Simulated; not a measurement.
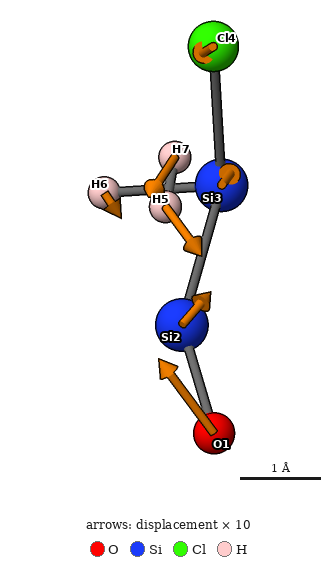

This is a relaxation of Si2H3OCl. The starting structure is drawn; orange arrows show the displacements, magnified 10 times. The two geometries are superimposed by the best rigid fit.

The picture is a ball-and-stick view, seen from a free direction.

The calculation used RKS PBE0-D4/def2-TZVP.

Input
```yaml
crystal:
  periodic: [false, false, false]
  atoms:
    - {symbol: O, position_ang: [-1.419651, 1.558594, -1.155344]}
    - {symbol: Si, position_ang: [-0.438197, 0.446051, -0.716425]}
    - {symbol: Si, position_ang: [-0.028574, -1.500575, 0.655837]}
    - {symbol: Cl, position_ang: [1.797590, -0.972319, 1.613778]}
    - {symbol: H, position_ang: [1.687822, 2.063662, 0.039793]}
    - {symbol: H, position_ang: [0.516371, -2.199806, -0.607307]}
    - {symbol: H, position_ang: [1.906137, 1.464779, 0.480122]}
basis:
  gaussian: {orbitals: def2-TZVP}
hamiltonian: {xc: pbe0, dispersion: d4}
relax: {f_tol: 0.005, max_steps: 200}
```

Launched with:
```bash
dft run in.yaml --threads 2 --pin off --events-out ev --progress --plain --max-ram 4352MiB
```

> Describe the change and its energy.

After 11 accepted moves (12 points after the start) the energy has fallen by 6.65 kJ/mol. Largest force component: 1.5 eV/Å at the start, 0.0045 eV/Å at the end. The line search rejected the trial step at point 10 of the run, counted from 0. The largest move after the best rigid fit is that of O1, 0.12 Å. Largest moves by element: O 0.12 Å, H 0.11 Å, Cl 0.07 Å, Si 0.07 Å. Some distances before and after: O1–Si2 1.547 → 1.508 Å, Si3–Cl4 2.129 → 2.100 Å, H5–H7 0.775 → 0.751 Å, Si3–H6 1.543 → 1.523 Å. Bond angles that change, for instance: O1–Si2–Si3 148.0° → 152.9°, Si2–Si3–H6 87.7° → 85.3°. The run took 50 s on 2 threads of Arm Neoverse V2 (shared host).

Limits of the set-up: the start holds two separate molecules, 2.7 Å apart at their closest, whose relative position is a soft coordinate.
